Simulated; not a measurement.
# Molecular dynamics of CH6AlN (part 1 of 2)

- system: CH6AlN
- method: RKS r2SCANh-D4/def2-SVP

It belongs to a series of runs on one base structure; here: dynamics from the start.

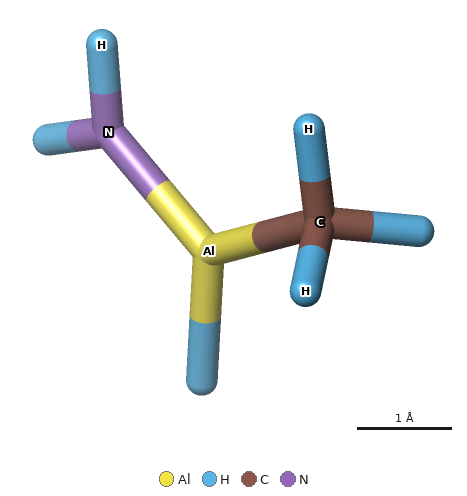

*The input geometry (stick view, seen at a tilt). Sticks mark near contacts.*

Bond lengths as drawn: Al–C 1.95 Å, Al–H 1.59 Å, Al–N 1.77 Å, C–H 1.10 Å and H–N 1.01 Å.

Input:
```yaml
crystal:
  periodic: [false, false, false]
  atoms:
    - { symbol: Al, position_ang: [-0.024694, -0.160094, -0.047017] }
    - { symbol: H, position_ang: [-0.117029, -0.544072, 1.4913] }
    - { symbol: C, position_ang: [1.664468, 0.064428, -0.997998] }
    - { symbol: H, position_ang: [2.243369, -0.873654, -1.006961] }
    - { symbol: H, position_ang: [1.535976, 0.380079, -2.044446] }
    - { symbol: H, position_ang: [2.306119, 0.811981, -0.503942] }
    - { symbol: "N", position_ang: [-1.567589, 0.05968, -0.894819] }
    - { symbol: H, position_ang: [-2.481939, -0.043234, -0.469869] }
    - { symbol: H, position_ang: [-1.678081, 0.304785, -1.872048] }
basis:
  gaussian: { orbitals: def2-SVP }
hamiltonian:
  xc: r2scanh
  dispersion: d4
md:
  timestep: 0.5
  n_steps: 100
  ensemble: nvt_nose_hoover
  temperature: 50.0
  initial_velocities: maxwell_boltzmann
  seed: 119517
  nose_hoover: { tau: 300.0, chain_length: 3 }
```

Launched with:
```bash
dft run input.yaml --threads 1 --pin off --max-ram 2048MiB --backend cpu --events-out ev --progress --plain --runs-dir out
```

Output:
```
Engine: dft, aarch64-unknown-linux-gnu
Functional definition: r2SCANh
  parameter a = 0.1
  parameter k0 = 0.174
  parameter k1 = 0.065
  parameter a1 = 4.9479
  exchange = (1 - a)*r2scan_x(k0 = k0, k1 = k1, a1 = a1) + a*exact_x
  correlation = r2scan_c
817 factors; integrals over basis functions are off by at most 5.4e-4 eV
mean field evaluation 1: about -9205.2956 eV, gradient 7.0e1 eV
mean field evaluation 2: about -9185.6008 eV, gradient 1.1e2 eV
mean field evaluation 4: about -9216.1270 eV, gradient 7.0e0 eV
mean field evaluation 8: about -9216.2535 eV, gradient 2.8e-2 eV
mean field -9216.25345939 eV, -338.6910676318 hartree, gradient 2.5e-5 eV, S^2 0.000000; 0 other end points of the search recorded, 0 dependent functions left out
the calculation of the forces begins
reference -9216.25346957 eV, -338.6910680057 hartree; 16, 16 occupied and 60, 60 virtual orbitals, 817 factors
md step     0: t =     0.00 fs  T =    50.0 K  F+E_penalty+E_count = -9216.28485728 eV  E_kin = 0.045241 eV  conserved = -9216.23961628 eV  (23 SCF iters)
these checks for a lower state are left out or cut short: starts, cluster_reference, orbital_swaps, neighbouring_geometries, increment
817 factors; integrals over basis functions are off by at most 5.5e-4 eV
mean field evaluation 16: about -9216.2489 eV, gradient 4.3e-4 eV
mean field -9216.25191000 eV, -338.6910106926 hartree, gradient 3.8e-5 eV, S^2 0.000000; 0 other end points of the search recorded, 0 dependent functions left out
the calculation of the forces begins
reference -9216.25192018 eV, -338.6910110667 hartree; 16, 16 occupied and 60, 60 virtual orbitals, 817 factors
md step     1: t =     0.50 fs  T =    48.3 K  F+E_penalty+E_count = -9216.28330489 eV  E_kin = 0.043718 eV  conserved = -9216.23958664 eV  (25 SCF iters)
[... from here on the SCF iterations and repeated set-up lines of each step are left out, up to the last step ...]
md step     2: t =     1.00 fs  T =    43.8 K  F+E_penalty+E_count = -9216.27912994 eV  E_kin = 0.039628 eV  conserved = -9216.23950236 eV  (22 SCF iters)
md step     3: t =     1.50 fs  T =    37.9 K  F+E_penalty+E_count = -9216.27365527 eV  E_kin = 0.034261 eV  conserved = -9216.23939462 eV  (22 SCF iters)
md step     4: t =     2.00 fs  T =    32.3 K  F+E_penalty+E_count = -9216.26856296 eV  E_kin = 0.029258 eV  conserved = -9216.23930540 eV  (21 SCF iters)
md step     5: t =     2.50 fs  T =    28.7 K  F+E_penalty+E_count = -9216.26524376 eV  E_kin = 0.025975 eV  conserved = -9216.23926885 eV  (21 SCF iters)
md step     6: t =     3.00 fs  T =    27.6 K  F+E_penalty+E_count = -9216.26427049 eV  E_kin = 0.024976 eV  conserved = -9216.23929530 eV  (21 SCF iters)
md step     7: t =     3.50 fs  T =    28.6 K  F+E_penalty+E_count = -9216.26523839 eV  E_kin = 0.025872 eV  conserved = -9216.23936712 eV  (21 SCF iters)
md step     8: t =     4.00 fs  T =    30.5 K  F+E_penalty+E_count = -9216.26703343 eV  E_kin = 0.027585 eV  conserved = -9216.23944898 eV  (21 SCF iters)
md step     9: t =     4.50 fs  T =    31.9 K  F+E_penalty+E_count = -9216.26837597 eV  E_kin = 0.028872 eV  conserved = -9216.23950542 eV  (21 SCF iters)
md step    10: t =     5.00 fs  T =    31.9 K  F+E_penalty+E_count = -9216.26837226 eV  E_kin = 0.028858 eV  conserved = -9216.23951586 eV  (21 SCF iters)
md step    11: t =     5.50 fs  T =    30.2 K  F+E_penalty+E_count = -9216.26684085 eV  E_kin = 0.027363 eV  conserved = -9216.23948056 eV  (21 SCF iters)
md step    12: t =     6.00 fs  T =    27.5 K  F+E_penalty+E_count = -9216.26431613 eV  E_kin = 0.024901 eV  conserved = -9216.23941747 eV  (21 SCF iters)
md step    13: t =     6.50 fs  T =    24.8 K  F+E_penalty+E_count = -9216.26177431 eV  E_kin = 0.022425 eV  conserved = -9216.23935295 eV  (22 SCF iters)
md step    14: t =     7.00 fs  T =    23.1 K  F+E_penalty+E_count = -9216.26021912 eV  E_kin = 0.020911 eV  conserved = -9216.23931233 eV  (21 SCF iters)
md step    15: t =     7.50 fs  T =    23.2 K  F+E_penalty+E_count = -9216.26028451 eV  E_kin = 0.020978 eV  conserved = -9216.23931117 eV  (21 SCF iters)
md step    16: t =     8.00 fs  T =    25.0 K  F+E_penalty+E_count = -9216.26198931 eV  E_kin = 0.022644 eV  conserved = -9216.23935056 eV  (21 SCF iters)
md step    17: t =     8.50 fs  T =    28.0 K  F+E_penalty+E_count = -9216.26472048 eV  E_kin = 0.025310 eV  conserved = -9216.23941678 eV  (22 SCF iters)
md step    18: t =     9.00 fs  T =    30.9 K  F+E_penalty+E_count = -9216.26744899 eV  E_kin = 0.027970 eV  conserved = -9216.23948598 eV  (22 SCF iters)
md step    19: t =     9.50 fs  T =    32.7 K  F+E_penalty+E_count = -9216.26910338 eV  E_kin = 0.029579 eV  conserved = -9216.23953288 eV  (22 SCF iters)
md step    20: t =    10.00 fs  T =    32.5 K  F+E_penalty+E_count = -9216.26896308 eV  E_kin = 0.029432 eV  conserved = -9216.23954073 eV  (22 SCF iters)
md step    21: t =    10.50 fs  T =    30.3 K  F+E_penalty+E_count = -9216.26691707 eV  E_kin = 0.027419 eV  conserved = -9216.23950804 eV  (24 SCF iters)
md step    22: t =    11.00 fs  T =    26.6 K  F+E_penalty+E_count = -9216.26348433 eV  E_kin = 0.024047 eV  conserved = -9216.23944905 eV  (21 SCF iters)
md step    23: t =    11.50 fs  T =    22.3 K  F+E_penalty+E_count = -9216.25959437 eV  E_kin = 0.020221 eV  conserved = -9216.23938618 eV  (21 SCF iters)
md step    24: t =    12.00 fs  T =    18.7 K  F+E_penalty+E_count = -9216.25623791 eV  E_kin = 0.016911 eV  conserved = -9216.23934055 eV  (21 SCF iters)
md step    25: t =    12.50 fs  T =    16.4 K  F+E_penalty+E_count = -9216.25413983 eV  E_kin = 0.014831 eV  conserved = -9216.23932319 eV  (22 SCF iters)
md step    26: t =    13.00 fs  T =    15.8 K  F+E_penalty+E_count = -9216.25357913 eV  E_kin = 0.014260 eV  conserved = -9216.23933413 eV  (21 SCF iters)
md step    27: t =    13.50 fs  T =    16.6 K  F+E_penalty+E_count = -9216.25438723 eV  E_kin = 0.015039 eV  conserved = -9216.23936441 eV  (21 SCF iters)
md step    28: t =    14.00 fs  T =    18.5 K  F+E_penalty+E_count = -9216.25608723 eV  E_kin = 0.016703 eV  conserved = -9216.23940118 eV  (21 SCF iters)
md step    29: t =    14.50 fs  T =    20.6 K  F+E_penalty+E_count = -9216.25809525 eV  E_kin = 0.018681 eV  conserved = -9216.23943240 eV  (22 SCF iters)
md step    30: t =    15.00 fs  T =    22.6 K  F+E_penalty+E_count = -9216.25990810 eV  E_kin = 0.020477 eV  conserved = -9216.23945113 eV  (21 SCF iters)
md step    31: t =    15.50 fs  T =    24.1 K  F+E_penalty+E_count = -9216.26121825 eV  E_kin = 0.021784 eV  conserved = -9216.23945565 eV  (21 SCF iters)
md step    32: t =    16.00 fs  T =    24.9 K  F+E_penalty+E_count = -9216.26193876 eV  E_kin = 0.022512 eV  conserved = -9216.23944971 eV  (21 SCF iters)
md step    33: t =    16.50 fs  T =    25.1 K  F+E_penalty+E_count = -9216.26214813 eV  E_kin = 0.022734 eV  conserved = -9216.23943914 eV  (21 SCF iters)
md step    34: t =    17.00 fs  T =    25.0 K  F+E_penalty+E_count = -9216.26200039 eV  E_kin = 0.022598 eV  conserved = -9216.23942901 eV  (21 SCF iters)
md step    35: t =    17.50 fs  T =    24.6 K  F+E_penalty+E_count = -9216.26164899 eV  E_kin = 0.022257 eV  conserved = -9216.23942109 eV  (21 SCF iters)
md step    36: t =    18.00 fs  T =    24.1 K  F+E_penalty+E_count = -9216.26121970 eV  E_kin = 0.021836 eV  conserved = -9216.23941384 eV  (21 SCF iters)
md step    37: t =    18.50 fs  T =    23.7 K  F+E_penalty+E_count = -9216.26083283 eV  E_kin = 0.021461 eV  conserved = -9216.23940465 eV  (21 SCF iters)
md step    38: t =    19.00 fs  T =    23.5 K  F+E_penalty+E_count = -9216.26063942 eV  E_kin = 0.021281 eV  conserved = -9216.23939338 eV  (21 SCF iters)
md step    39: t =    19.50 fs  T =    23.7 K  F+E_penalty+E_count = -9216.26081894 eV  E_kin = 0.021471 eV  conserved = -9216.23938456 eV  (21 SCF iters)
md step    40: t =    20.00 fs  T =    24.5 K  F+E_penalty+E_count = -9216.26150686 eV  E_kin = 0.022160 eV  conserved = -9216.23938590 eV  (21 SCF iters)
md step    41: t =    20.50 fs  T =    25.8 K  F+E_penalty+E_count = -9216.26267813 eV  E_kin = 0.023317 eV  conserved = -9216.23940280 eV  (21 SCF iters)
md step    42: t =    21.00 fs  T =    27.3 K  F+E_penalty+E_count = -9216.26407063 eV  E_kin = 0.024682 eV  conserved = -9216.23943198 eV  (22 SCF iters)
md step    43: t =    21.50 fs  T =    28.5 K  F+E_penalty+E_count = -9216.26523926 eV  E_kin = 0.025825 eV  conserved = -9216.23946043 eV  (21 SCF iters)
md step    44: t =    22.00 fs  T =    29.1 K  F+E_penalty+E_count = -9216.26575489 eV  E_kin = 0.026333 eV  conserved = -9216.23947169 eV  (24 SCF iters)
md step    45: t =    22.50 fs  T =    28.8 K  F+E_penalty+E_count = -9216.26545308 eV  E_kin = 0.026049 eV  conserved = -9216.23945613 eV  (21 SCF iters)
md step    46: t =    23.00 fs  T =    27.9 K  F+E_penalty+E_count = -9216.26457784 eV  E_kin = 0.025215 eV  conserved = -9216.23941820 eV  (21 SCF iters)
md step    47: t =    23.50 fs  T =    27.0 K  F+E_penalty+E_count = -9216.26371366 eV  E_kin = 0.024397 eV  conserved = -9216.23937505 eV  (21 SCF iters)
md step    48: t =    24.00 fs  T =    26.8 K  F+E_penalty+E_count = -9216.26352415 eV  E_kin = 0.024238 eV  conserved = -9216.23934778 eV  (21 SCF iters)
md step    49: t =    24.50 fs  T =    27.8 K  F+E_penalty+E_count = -9216.26442889 eV  E_kin = 0.025142 eV  conserved = -9216.23935082 eV  (21 SCF iters)
md step    50: t =    25.00 fs  T =    29.9 K  F+E_penalty+E_count = -9216.26637859 eV  E_kin = 0.027060 eV  conserved = -9216.23938571 eV  (22 SCF iters)
md step    51: t =    25.50 fs  T =    32.6 K  F+E_penalty+E_count = -9216.26882665 eV  E_kin = 0.029456 eV  conserved = -9216.23944136 eV  (21 SCF iters)
md step    52: t =    26.00 fs  T =    34.8 K  F+E_penalty+E_count = -9216.27089862 eV  E_kin = 0.031475 eV  conserved = -9216.23949904 eV  (21 SCF iters)
md step    53: t =    26.50 fs  T =    35.6 K  F+E_penalty+E_count = -9216.27168685 eV  E_kin = 0.032228 eV  conserved = -9216.23953843 eV  (22 SCF iters)
md step    54: t =    27.00 fs  T =    34.4 K  F+E_penalty+E_count = -9216.27057242 eV  E_kin = 0.031112 eV  conserved = -9216.23954364 eV  (22 SCF iters)
md step    55: t =    27.50 fs  T =    31.0 K  F+E_penalty+E_count = -9216.26747819 eV  E_kin = 0.028058 eV  conserved = -9216.23950792 eV  (22 SCF iters)
md step    56: t =    28.00 fs  T =    26.1 K  F+E_penalty+E_count = -9216.26297260 eV  E_kin = 0.023626 eV  conserved = -9216.23943753 eV  (22 SCF iters)
md step    57: t =    28.50 fs  T =    20.9 K  F+E_penalty+E_count = -9216.25816586 eV  E_kin = 0.018907 eV  conserved = -9216.23935266 eV  (22 SCF iters)
md step    58: t =    29.00 fs  T =    16.8 K  F+E_penalty+E_count = -9216.25439038 eV  E_kin = 0.015204 eV  conserved = -9216.23928264 eV  (21 SCF iters)
md step    59: t =    29.50 fs  T =    15.0 K  F+E_penalty+E_count = -9216.25274170 eV  E_kin = 0.013585 eV  conserved = -9216.23925504 eV  (21 SCF iters)
md step    60: t =    30.00 fs  T =    16.0 K  F+E_penalty+E_count = -9216.25364735 eV  E_kin = 0.014464 eV  conserved = -9216.23928382 eV  (20 SCF iters)
md step    61: t =    30.50 fs  T =    19.2 K  F+E_penalty+E_count = -9216.25665705 eV  E_kin = 0.017400 eV  conserved = -9216.23936026 eV  (21 SCF iters)
md step    62: t =    31.00 fs  T =    23.5 K  F+E_penalty+E_count = -9216.26058130 eV  E_kin = 0.021232 eV  conserved = -9216.23945522 eV  (21 SCF iters)
md step    63: t =    31.50 fs  T =    27.1 K  F+E_penalty+E_count = -9216.26394419 eV  E_kin = 0.024523 eV  conserved = -9216.23953142 eV  (21 SCF iters)
md step    64: t =    32.00 fs  T =    28.9 K  F+E_penalty+E_count = -9216.26556132 eV  E_kin = 0.026116 eV  conserved = -9216.23955935 eV  (22 SCF iters)
md step    65: t =    32.50 fs  T =    28.3 K  F+E_penalty+E_count = -9216.26499449 eV  E_kin = 0.025582 eV  conserved = -9216.23953053 eV  (22 SCF iters)
md step    66: t =    33.00 fs  T =    25.8 K  F+E_penalty+E_count = -9216.26268941 eV  E_kin = 0.023353 eV  conserved = -9216.23945943 eV  (21 SCF iters)
md step    67: t =    33.50 fs  T =    22.7 K  F+E_penalty+E_count = -9216.25975073 eV  E_kin = 0.020500 eV  conserved = -9216.23937714 eV  (24 SCF iters)
md step    68: t =    34.00 fs  T =    20.2 K  F+E_penalty+E_count = -9216.25745612 eV  E_kin = 0.018267 eV  conserved = -9216.23931866 eV  (21 SCF iters)
md step    69: t =    34.50 fs  T =    19.4 K  F+E_penalty+E_count = -9216.25671273 eV  E_kin = 0.017537 eV  conserved = -9216.23930823 eV  (20 SCF iters)
md step    70: t =    35.00 fs  T =    20.4 K  F+E_penalty+E_count = -9216.25767962 eV  E_kin = 0.018466 eV  conserved = -9216.23934979 eV  (21 SCF iters)
md step    71: t =    35.50 fs  T =    22.6 K  F+E_penalty+E_count = -9216.25970568 eV  E_kin = 0.020420 eV  conserved = -9216.23942576 eV  (21 SCF iters)
md step    72: t =    36.00 fs  T =    24.6 K  F+E_penalty+E_count = -9216.26160307 eV  E_kin = 0.022242 eV  conserved = -9216.23950437 eV  (22 SCF iters)
md step    73: t =    36.50 fs  T =    25.1 K  F+E_penalty+E_count = -9216.26214299 eV  E_kin = 0.022739 eV  conserved = -9216.23955224 eV  (22 SCF iters)
md step    74: t =    37.00 fs  T =    23.4 K  F+E_penalty+E_count = -9216.26057673 eV  E_kin = 0.021181 eV  conserved = -9216.23954752 eV  (22 SCF iters)
md step    75: t =    37.50 fs  T =    19.5 K  F+E_penalty+E_count = -9216.25697637 eV  E_kin = 0.017643 eV  conserved = -9216.23948896 eV  (22 SCF iters)
md step    76: t =    38.00 fs  T =    14.4 K  F+E_penalty+E_count = -9216.25225472 eV  E_kin = 0.013017 eV  conserved = -9216.23939691 eV  (21 SCF iters)
md step    77: t =    38.50 fs  T =     9.6 K  F+E_penalty+E_count = -9216.24784670 eV  E_kin = 0.008702 eV  conserved = -9216.23930585 eV  (21 SCF iters)
md step    78: t =    39.00 fs  T =     6.7 K  F+E_penalty+E_count = -9216.24517257 eV  E_kin = 0.006085 eV  conserved = -9216.23925012 eV  (21 SCF iters)
md step    79: t =    39.50 fs  T =     6.7 K  F+E_penalty+E_count = -9216.24510356 eV  E_kin = 0.006018 eV  conserved = -9216.23924947 eV  (18 SCF iters)
md step    80: t =    40.00 fs  T =     9.4 K  F+E_penalty+E_count = -9216.24765312 eV  E_kin = 0.008517 eV  conserved = -9216.23930155 eV  (21 SCF iters)
md step    81: t =    40.50 fs  T =    14.1 K  F+E_penalty+E_count = -9216.25200957 eV  E_kin = 0.012793 eV  conserved = -9216.23938484 eV  (21 SCF iters)
md step    82: t =    41.00 fs  T =    19.4 K  F+E_penalty+E_count = -9216.25686871 eV  E_kin = 0.017571 eV  conserved = -9216.23946914 eV  (21 SCF iters)
md step    83: t =    41.50 fs  T =    23.8 K  F+E_penalty+E_count = -9216.26090579 eV  E_kin = 0.021554 eV  conserved = -9216.23952758 eV  (21 SCF iters)
md step    84: t =    42.00 fs  T =    26.3 K  F+E_penalty+E_count = -9216.26320033 eV  E_kin = 0.023837 eV  conserved = -9216.23954485 eV  (22 SCF iters)
md step    85: t =    42.50 fs  T =    26.7 K  F+E_penalty+E_count = -9216.26348048 eV  E_kin = 0.024147 eV  conserved = -9216.23952023 eV  (22 SCF iters)
md step    86: t =    43.00 fs  T =    25.3 K  F+E_penalty+E_count = -9216.26213632 eV  E_kin = 0.022863 eV  conserved = -9216.23946610 eV  (23 SCF iters)
md step    87: t =    43.50 fs  T =    23.0 K  F+E_penalty+E_count = -9216.26002324 eV  E_kin = 0.020817 eV  conserved = -9216.23940359 eV  (22 SCF iters)
md step    88: t =    44.00 fs  T =    21.0 K  F+E_penalty+E_count = -9216.25812670 eV  E_kin = 0.018973 eV  conserved = -9216.23935597 eV  (22 SCF iters)
md step    89: t =    44.50 fs  T =    20.0 K  F+E_penalty+E_count = -9216.25719643 eV  E_kin = 0.018063 eV  conserved = -9216.23934056 eV  (21 SCF iters)
md step    90: t =    45.00 fs  T =    20.3 K  F+E_penalty+E_count = -9216.25747822 eV  E_kin = 0.018329 eV  conserved = -9216.23936139 eV  (24 SCF iters)
md step    91: t =    45.50 fs  T =    21.5 K  F+E_penalty+E_count = -9216.25865392 eV  E_kin = 0.019464 eV  conserved = -9216.23940686 eV  (21 SCF iters)
md step    92: t =    46.00 fs  T =    23.0 K  F+E_penalty+E_count = -9216.26002519 eV  E_kin = 0.020793 eV  conserved = -9216.23945408 eV  (22 SCF iters)
md step    93: t =    46.50 fs  T =    23.9 K  F+E_penalty+E_count = -9216.26086553 eV  E_kin = 0.021612 eV  conserved = -9216.23948045 eV  (22 SCF iters)
md step    94: t =    47.00 fs  T =    23.8 K  F+E_penalty+E_count = -9216.26076870 eV  E_kin = 0.021527 eV  conserved = -9216.23947439 eV  (22 SCF iters)
md step    95: t =    47.50 fs  T =    22.8 K  F+E_penalty+E_count = -9216.25982149 eV  E_kin = 0.020618 eV  conserved = -9216.23944176 eV  (22 SCF iters)
md step    96: t =    48.00 fs  T =    21.4 K  F+E_penalty+E_count = -9216.25851914 eV  E_kin = 0.019363 eV  conserved = -9216.23940044 eV  (21 SCF iters)
md step    97: t =    48.50 fs  T =    20.3 K  F+E_penalty+E_count = -9216.25749450 eV  E_kin = 0.018374 eV  conserved = -9216.23936966 eV  (21 SCF iters)
md step    98: t =    49.00 fs  T =    20.0 K  F+E_penalty+E_count = -9216.25722350 eV  E_kin = 0.018118 eV  conserved = -9216.23935984 eV  (21 SCF iters)
md step    99: t =    49.50 fs  T =    20.7 K  F+E_penalty+E_count = -9216.25785862 eV  E_kin = 0.018748 eV  conserved = -9216.23937035 eV  (21 SCF iters)
these checks for a lower state are left out or cut short: starts, cluster_reference, orbital_swaps, neighbouring_geometries, increment
817 factors; integrals over basis functions are off by at most 5.0e-4 eV
mean field evaluation 672: about -9216.2276 eV, gradient 2.1e-4 eV
mean field -9216.22762711 eV, -338.6901183130 hartree, gradient 1.5e-5 eV, S^2 0.000000; 0 other end points of the search recorded, 0 dependent functions left out
the calculation of the forces begins
reference -9216.22763724 eV, -338.6901186851 hartree; 16, 16 occupied and 60, 60 virtual orbitals, 817 factors
817 factors; integrals over basis functions are off by at most 5.0e-4 eV
mean field -9216.22762711 eV, -338.6901183130 hartree, gradient 1.5e-5 eV, S^2 0.000000; 1 other end points of the search recorded, 0 dependent functions left out
the calculation of the forces begins
reference -9216.22763724 eV, -338.6901186851 hartree; 16, 16 occupied and 60, 60 virtual orbitals, 817 factors
md step   100: t =    50.00 fs  T =    22.2 K  F+E_penalty+E_count = -9216.25923683 eV  E_kin = 0.020109 eV  conserved = -9216.23939244 eV  (24 SCF iters)
```

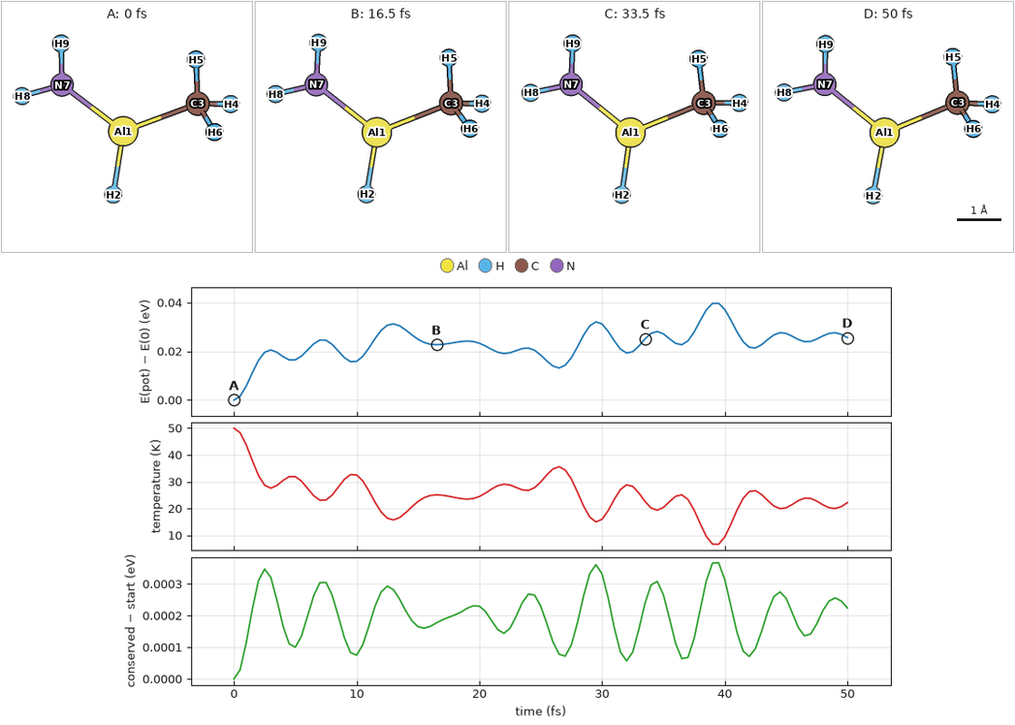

*Frames of the molecular dynamics (ball-and-stick, seen at a tilt) above the curves, on which the letters mark them.*

The trajectory kept here has 101 frames over 50 fs. The temperature starts at 50 K, ranges from 7 to 50 K and averages 22 K over the second half. The potential energy ends 0.026 eV above its first value. The conserved quantity stays within 0.00037 eV. After an unweighted best fit of the last frame on the first, the root-mean-square displacement is 0.07 Å, and H5 has moved furthest (0.12 Å).

The r2SCANh-D4/def2-SVP dynamics run behind this (9 atoms in its input) took 5.8 min of wall time on one thread of Arm Neoverse V1, with a peak memory of 0.15 GiB. The host was shared, and the program was a development build.
